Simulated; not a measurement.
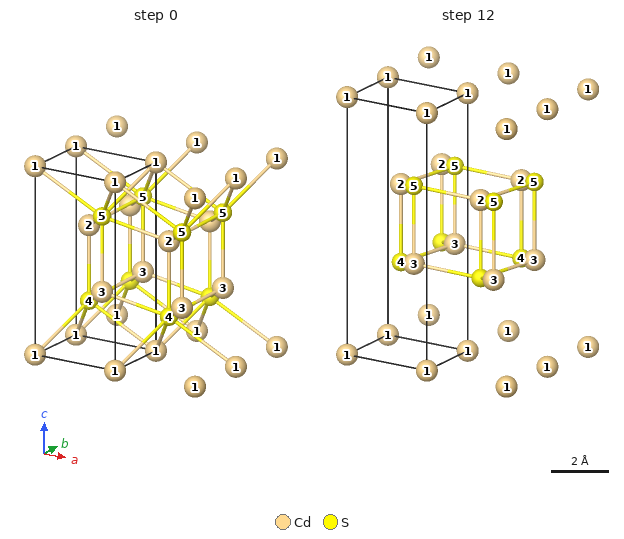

The structure of solid Cd₃S₂ (built on the A-type sesquioxide_164 type) (coarse preliminary run) before (left) and after (right) a relaxation, at one scale.

A ball-and-stick model of the cell of the calculation, repeated 2 × 2 × 1 with one cell outlined, seen slightly off an axis.

Case: anti-A-type sesquioxide type (P-3m1, No. 164).

Theory: DFT PBE, scalar-relativistic, plane waves, PAW. Set-up: plane-wave cutoff 420 eV; k-point mesh 6 × 6 × 4; occupations gaussian; smearing width 0.1 eV; no spin polarisation; cell and atoms relaxed; force threshold 0.04 eV/Å; at most 70 steps.

Question: What changed between the two?

Answer: The energy falls by 0.824 eV per cell of the calculation in 10 accepted moves (12 points after the start). Largest force component: 0.25 eV/Å at the start, 0.0019 eV/Å at the end. Pressure: 5.55 GPa at the start and 0.13 GPa at the end. The SCF was repeated twice at an unchanged geometry on a basis and grid sized afresh for the cell, which shifted the energy by 45.9 meV per cell of the calculation at most. The largest moves relative to the cell, 0.78 Å, are those of S4 and S5. S5 goes along −c. By element the largest moves are S 0.78 Å, Cd 0.12 Å. The volume changes by +36.0 %, with a = b 4.353 → 4.342 Å (−0.3 %), c 6.773 → 9.259 Å (+36.7 %). Among the contacts that change: Cd1–S4 3.012 → 3.944 Å, Cd2–S4 2.709 → 2.804 Å, Cd2–S5 2.621 → 2.533 Å. Near contacts open: Cd1–S4 (3.01 → 3.94 Å), Cd1–S5 (3.01 → 3.94 Å). Bond angles that change, for instance: S4–Cd3–S5 106.5° → 98.3°, Cd2–S4–Cd3 73.5° → 81.7°, Cd3–S4–Cd3 112.3° → 118.0°. The space group stays P-3m1 (No. 164). The run took 46 s on 1 thread of Intel(R) Xeon(R) 6975P-C (Granite Rapids), on a shared host, peak memory 0.47 GiB.
